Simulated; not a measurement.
## 1T-HfS2 5 layers, AA: gap against applied field, fitted and tested on a withheld row

System: 1T-HfS2 5 layers, AA, 10 S and 5 Hf in the cell. Cell as run: a = 3.608, b = 3.608, c = 44.013 Å, angles 90.0, 90.0, 120.0°, 15 atoms. From the study “5-layer 1T-HfS2 (AA) in a perpendicular field”.

Method: plane-wave DFT, PBE-D3(BJ), built-in PAW; response to a field along the normal, atoms held. The program's warnings: xc potential rough in thin density. Semilocal functionals give gaps that are too small, and excitons are not included. Spin-orbit coupling is left out, which matters for the bands of elements this heavy.

The smaller of the gaps on the path and on the k-mesh, counted as 0 under 0.03 eV.

Results; the value marked ? is withheld:

| applied field (V/Å) | gap (eV) |
| --- | --- |
| -0.25 | 0.2887 |
| -0.03 | 0.9865 |
| 0 | 1.0087 |
| 0.03 | 0.9865 |
| 0.15 | ? |
| 0.25 | 0.2887 |

Choose a law, fit it, and give the withheld gap (applied field = 0.15 V/Å).

**Law.** A field shifts band edges to first order where they sit on different layers and to second order through mixing, so the gap is fitted as a parabola in the field. In symbols, E_g = c0 + c1 F + c2 F², with gap in eV.

**Fit.** Least squares on 5 rows gives c0 = 1.00078, c1 = 0 and c2 = -11.3941.

| applied field (V/Å) | computed | fit | computed − fit |
| --- | --- | --- | --- |
| -0.25 | 0.2887 | 0.28865 | 0.00005 |
| -0.03 | 0.9865 | 0.99053 | -0.00403 |
| 0 | 1.0087 | 1.00078 | 0.00792 |
| 0.03 | 0.9865 | 0.99053 | -0.00403 |
| 0.25 | 0.2887 | 0.28865 | 0.00005 |

The linear term is 0 eV per V/Å and the quadratic one -11.4 eV per (V/Å)².

**Prediction.** At applied field = 0.15 V/Å the law predicts 0.74441 eV. The computed value is 0.5782 eV, 0.16621 below the prediction (22.3 % of it). The row lies between fitted rows, so this is an interpolation. The miss is 38 times the rms residual of the fit, 0.00436.

So the prediction fails: the law follows the fitted rows but not this one.

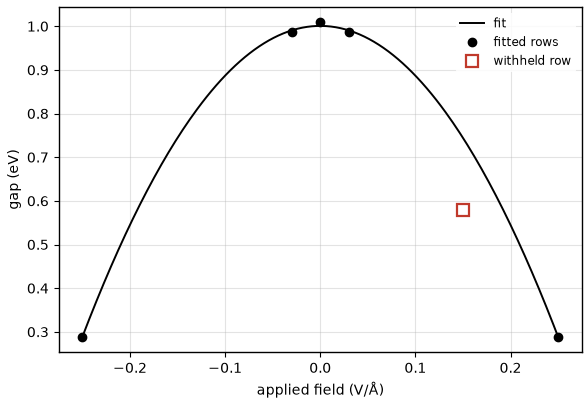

The rows, the fitted law and the withheld row.

Measured cost of this study's runs, whether or not they are used above (PBE-D3(BJ), HfS2, 15 atoms, k-mesh 18×18×1, cutoff 420 eV), all on 4 threads of Arm Neoverse V1, shared host:

| run | runs | wall time |
| --- | --- | --- |
| SCF, bands and DOS | 2 | 3.4 to 4 min each |
| SCF and bands | 4 | 3.2 to 3.4 min each |

[Hosts, paths, dates, database ids (printed as entryN), source tags and the programs' standing remarks are cut or masked in the printed files.]

[Maps of the electrostatic potential energy from the program leave out the sawtooth potential of an applied field or a dipole correction, so their vacuum need not be flat; planar profiles and work functions include it.]
